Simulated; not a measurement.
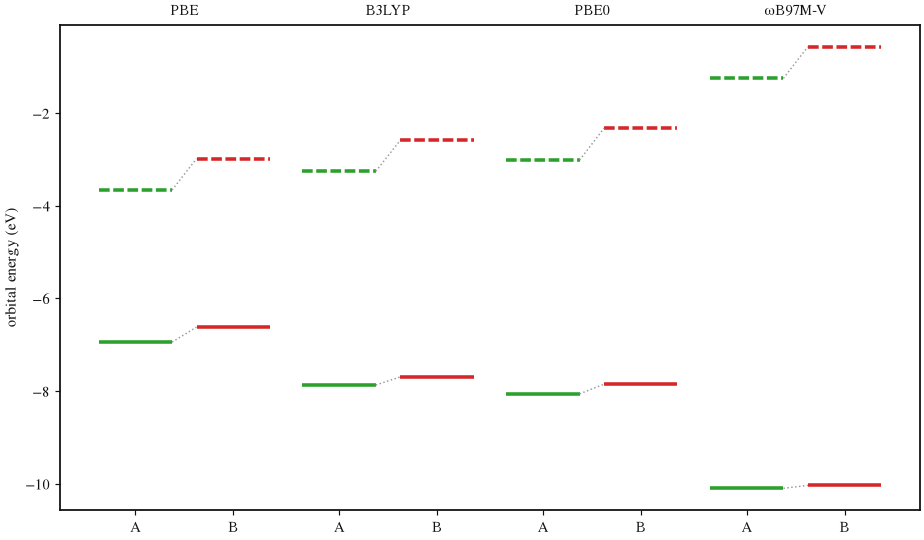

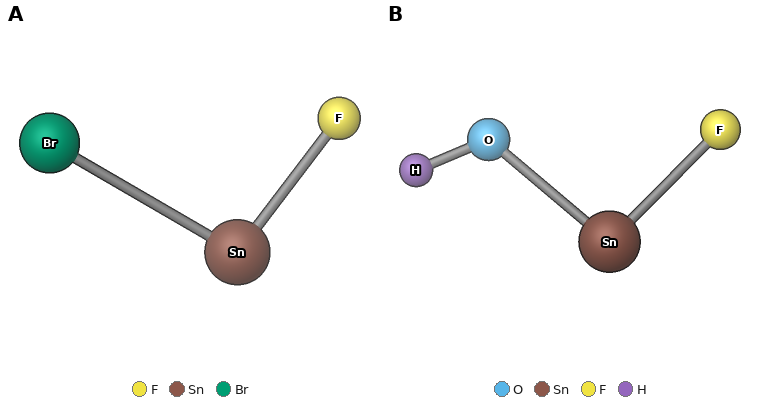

One change: A, SnBrF (SMILES [F][Sn][Br]), becomes B, SnHOF (SMILES [OH][Sn][F]). Br on Sn is replaced by OH. HOMO (solid) and LUMO (dashed) computed in def2-TZVPP at PBE0-D4/def2-TZVP geometries, both minima by their frequencies, gas phase.

What does the change do to HOMO and LUMO?

PBE: the HOMO rises by 0.32 eV, the LUMO rises by 0.68 eV, and the separation goes from 3.28 to 3.64 eV. B3LYP: the HOMO rises by 0.18 eV, the LUMO rises by 0.67 eV, and the separation goes from 4.61 to 5.11 eV. PBE0: the HOMO rises by 0.21 eV, the LUMO rises by 0.69 eV, and the separation goes from 5.05 to 5.52 eV. ωB97M-V: the HOMO rises by 0.06 eV, the LUMO rises by 0.68 eV, and the separation goes from 8.85 to 9.47 eV.

Do the functionals agree on the effect?

They agree on the direction for both levels; the HOMO shift lies between 0.06 and 0.32 eV and the LUMO shift between 0.67 and 0.69 eV, while the separations themselves differ by up to 5.8 eV between functionals.

Caveats: core potentials past krypton; spin-orbit coupling is left out, and with Sn it can shift these values.
